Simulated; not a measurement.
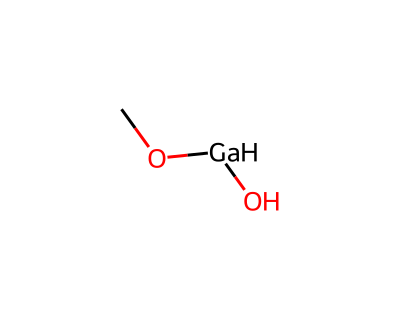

The picture comes from a calculation with the program.

> Write the SMILES.

C[O][GaH][OH]

> Give the formula, hydrogens included.

CH5GaO2.

> An optimisation with PBE0-D4/def2-TZVP gave a structure of which point group?

Cs. Other conformers may differ.

The PBE0-D4/def2-TZVP relaxation behind this (9 atoms in its input) took 39 s of wall time on one NVIDIA H100 GPU, with 2 threads of AMD EPYC 7R13. The host and GPU were shared, so the time is rough. The program was a development build.
